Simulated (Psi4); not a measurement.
# TPSSh/def2-SVP (core potential) run of C2H3I (vinyl iodide)

Aim: the energy change on altering one bond length of C2H3I (vinyl iodide) at TPSSh/def2-SVP (core potential), from 2 runs. 

The calculation is run with Psi4 1.11.

2 further runs of the same task are left out: 2 set aside as unsound or not needed.

**1. The structure to begin with**

The species is C2H3I (6 atoms), meant as a singlet with charge 0. As SMILES, `C=CI`. The coordinates come from a PBE0-D4/def2-TZVP relaxation.

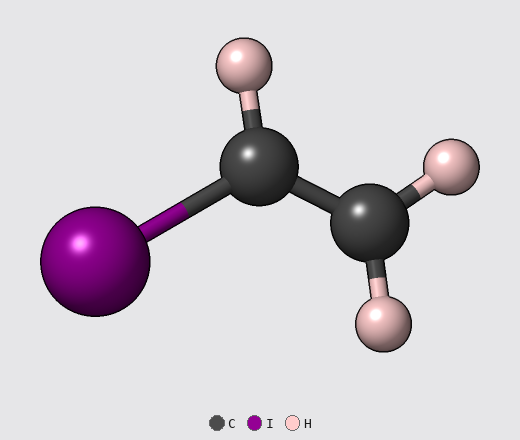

The structure, seen from a chosen angle (carbon dark grey, iodine purple, hydrogen pink).

**2. Energy and gradient at TPSSh/def2-SVP (core potential)**

Input file job.py:

```python
import psi4

psi4.set_memory('1600 MB')
psi4.set_num_threads(1)
psi4.core.set_output_file('run.log', False)

geom = psi4.geometry("""
C     -1.17724268     0.12980529    -0.86443632
C      0.70462218     0.28599115     0.76428083
I      3.48569432    -2.45993209     1.15016291
H     -1.41498913    -1.45735679    -2.13446456
H     -2.56169384     1.64060353    -0.95873365
H      0.96360915     1.86087001     2.04317189
units bohr
symmetry c1
""")

psi4.set_options({
    'basis': 'def2-SVP',
    'puream': True,
    'e_convergence': 1e-09,
    'd_convergence': 1e-08,
    'scf_type': 'pk',
    'dft_radial_points': 99,
    'dft_spherical_points': 590,
})

e, wfn = psi4.gradient('tpssh', return_wfn=True)
psi4.oeprop(wfn, 'DIPOLE', 'WIBERG_LOWDIN_INDICES', 'LOWDIN_CHARGES')
print('gradient / Eh bohr^-1')
print(e.np.round(6))
print(f'energy = {wfn.energy():.10f} Eh')
for k, v in sorted(psi4.core.scalar_variables().items()):
    print(f'{k:45s} {v:18.10f}')
```

The run is started by

```sh
python job.py
```

run.log:

```text
[...]
    !!!  WARNING: ECP capability is in beta. Please check occupations closely.  !!!
[...]
  Running in c1 symmetry.
[...]
  Nuclear repulsion =  105.312840814792807
[...]
  Multiplicity = 1
[...]
  Nalpha       = 20
  Nbeta        = 20
[...]
    Number of basis functions: 69
[...]
   @RKS iter   1:  -375.29453447886101   -2.82538e+00   9.32148e-03 DIIS/ADIIS
[...]
   @RKS iter  11:  -375.54360932154816   -4.43379e-12   4.44720e-09 DIIS
[...]
    Orbital Energies [Eh]
    ---------------------
    Doubly Occupied:
       1A    -10.174411     2A    -10.144066     3A     -6.758877
       4A     -4.799311     5A     -4.783999     6A     -4.783478
       7A     -1.872449     8A     -1.867648     9A     -1.867333
      10A     -1.854389    11A     -1.854389    12A     -0.772068
      13A     -0.672040    14A     -0.554892    15A     -0.460770
      16A     -0.420029    17A     -0.337762    18A     -0.313754
      19A     -0.252143    20A     -0.235638
[...]
  @RKS Final Energy:  -375.54360932154816
   => Energetics <=
    Nuclear Repulsion Energy =            105.3128408147928070
    One-Electron Energy =                -831.1363213282179458
    Two-Electron Energy =                 381.0919380458523733
    DFT Exchange-Correlation Energy =     -30.8120668539754021
    Empirical Dispersion Energy =           0.0000000000000000
    VV10 Nonlocal Energy =                  0.0000000000000000
    Total Energy =                       -375.5436093215481606
[...]
  -Total Gradient:
     Atom            X                  Y                   Z
    ------   -----------------  -----------------  -----------------
       1        0.007567475235     0.000355491709     0.006362212630
       2       -0.005404838215    -0.001361099466    -0.005298177688
       3       -0.007030979909     0.006339186608    -0.001383751536
       4        0.001277217944     0.005003857498     0.004431089837
       5        0.004541583569    -0.004783391488     0.000428960815
       6       -0.000950605990    -0.005556492031    -0.004542113849
[...]
 Multipole Moments:
 ------------------------------------------------------------------------------------
     Multipole            Electronic (a.u.)      Nuclear  (a.u.)        Total (a.u.)
 ------------------------------------------------------------------------------------
 L = 1.  Multiply by 2.5417464519 to convert [e a0] to [Debye]
 Dipole X            :         31.0304584          -31.3934741           -0.3630156
 Dipole Y            :        -22.0361432           22.3313833            0.2952401
 Dipole Z            :         10.1459721          -10.2392173           -0.0932452
 Magnitude           :                                                    0.4771182
[...]
```

The script printed:

```text
gradient / Eh bohr^-1
[[ 0.007567  0.000355  0.006362]
 [-0.005405 -0.001361 -0.005298]
 [-0.007031  0.006339 -0.001384]
 [ 0.001277  0.005004  0.004431]
 [ 0.004542 -0.004783  0.000429]
 [-0.000951 -0.005556 -0.004542]]
energy = -375.5436093215 Eh
CURRENT ENERGY                                   -375.5436093215
CURRENT REFERENCE ENERGY                         -375.5436093215
DD SOLVATION ENERGY                                 0.0000000000
DFT FUNCTIONAL TOTAL ENERGY                      -375.5436093215
DFT TOTAL ENERGY                                 -375.5436093215
DFT VV10 ENERGY                                     0.0000000000
DFT XC ENERGY                                     -30.8120668540
GRID ELECTRONS ALPHA                               19.9999999236
GRID ELECTRONS BETA                                19.9999999236
GRID ELECTRONS TOTAL                               39.9999998472
NUCLEAR REPULSION ENERGY                          105.3128408148
ONE-ELECTRON ENERGY                              -831.1363213282
PCM POLARIZATION ENERGY                             0.0000000000
PE ENERGY                                           0.0000000000
SCF ITERATION ENERGY                             -375.5436093215
SCF ITERATIONS                                     11.0000000000
SCF TOTAL ENERGY                                 -375.5436093215
TWO-ELECTRON ENERGY                               381.0919380459
XC GRID RADIAL POINTS                              99.0000000000
XC GRID SPHERICAL POINTS                          590.0000000000
XC GRID TOTAL POINTS                           328226.0000000000
```

Run time: 38 s. Hardware: 1 thread of AMD EPYC 7B13 (Zen 3), shared host; peak memory 0.98 GiB.

**3. The distorted shape: the energy at TPSSh/def2-SVP (core potential)**

Input file c2h3i.xyz:

```xyz
6
C2H3I
C     -1.800322     1.231162    -0.620801
C     -0.804482     1.313812     0.241079
I      1.844550    -1.301740     0.608640
H     -1.926132     0.391272    -1.292871
H     -2.532942     2.030642    -0.670701
H     -0.667432     2.147202     0.917839
```

Input file run.py:

```python
import numpy as np
from ase.calculators.psi4 import Psi4
from ase.io import read

mol = read('c2h3i.xyz')
calc = Psi4(atoms=mol, method='tpssh', basis='def2-SVP', memory='1600MB', num_threads=1, charge=0, multiplicity=1, label='calc')
calc.psi4.set_options({'puream': True, 'e_convergence': 1e-09, 'd_convergence': 1e-08, 'scf_type': 'pk', 'dft_radial_points': 99, 'dft_spherical_points': 590})
mol.calc = calc

print(f'energy: {mol.get_potential_energy():.6f} eV')
```

The run is started by

```sh
python run.py
```

calc.dat:

```text
[...]
    !!!  WARNING: ECP capability is in beta. Please check occupations closely.  !!!
[...]
  Running in c1 symmetry.
[...]
  Nuclear repulsion =   75.221646550323882
[...]
  Multiplicity = 1
[...]
  Nalpha       = 20
  Nbeta        = 20
[...]
    Number of basis functions: 69
[...]
   @RKS iter   1:  -374.98543513720711   -2.99508e+00   1.06669e-02 ADIIS/DIIS
[...]
   @RKS iter  16:  -375.42084244673646   -1.98952e-12   1.12335e-09 DIIS
[...]
    Orbital Energies [Eh]
    ---------------------
    Doubly Occupied:
       1A    -10.222758     2A    -10.181718     3A     -6.739512
       4A     -4.780813     5A     -4.763673     6A     -4.763619
       7A     -1.852153     8A     -1.847623     9A     -1.847572
      10A     -1.833594    11A     -1.833593    12A     -0.783576
      13A     -0.630205    14A     -0.589906    15A     -0.486547
      16A     -0.441484    17A     -0.314181    18A     -0.258201
      19A     -0.233022    20A     -0.232617
[...]
  @RKS Final Energy:  -375.42084244673646
   => Energetics <=
    Nuclear Repulsion Energy =             75.2216465503238823
    One-Electron Energy =                -771.0969618519860660
    Two-Electron Energy =                 351.1129930192436746
    DFT Exchange-Correlation Energy =     -30.6585201643178955
    Empirical Dispersion Energy =           0.0000000000000000
    VV10 Nonlocal Energy =                  0.0000000000000000
    Total Energy =                       -375.4208424467364580
[...]
 Multipole Moments:
 ------------------------------------------------------------------------------------
     Multipole            Electronic (a.u.)      Nuclear  (a.u.)        Total (a.u.)
 ------------------------------------------------------------------------------------
 L = 1.  Multiply by 2.5417464519 to convert [e a0] to [Debye]
 Dipole X            :         47.7355090          -49.1426863           -1.4071772
 Dipole Y            :        -38.6698176           39.8562714            1.1864539
 Dipole Z            :         12.3689604          -12.7019719           -0.3330115
 Magnitude           :                                                    1.8704858
[...]
```

Standard output:

```text
energy: -10215.721465 eV
```

Run time: 41 s. Hardware: 1 thread of AMD EPYC 7B13 (Zen 3), shared host; peak memory 0.9 GiB.

**4. Results**

At TPSSh/def2-SVP (core potential):

| quantity | value |
| --- | --- |
| first shape: total energy | -375.54361 Eh |
| first shape: dipole moment | 1.21 D |
| first shape: HOMO energy | -6.41 eV |
| first shape: LUMO energy | -0.87 eV |
| first shape: HOMO–LUMO gap | 5.55 eV |
| first shape: largest force on an atom | 0.509 eV/Å |
| distorted shape: total energy | -375.42084 Eh |
| distorted shape: dipole moment | 4.75 D |
| distorted shape: HOMO energy | -6.33 eV |
| distorted shape: LUMO energy | -5.56 eV |
| distorted shape: HOMO–LUMO gap | 0.77 eV |
| energy change with the C2–I3 bond stretched from 2.078 to 3.741 Å | 3.341 eV |

In words: One bond (distorted shape) is far stretched, which a spin-restricted single reference describes badly; a broken-symmetry solution may lie lower. With the C2–I3 bond stretched from 2.078 to 3.741 Å the energy rises by 3.34 eV (77 kcal/mol). The first shape isn't relaxed at this level, so the change isn't measured from a minimum. A restricted reference can't describe the breaking bond well at this length. The largest force (first shape) is 0.51 eV/Å: the shape isn't a stationary point for this species at this level.
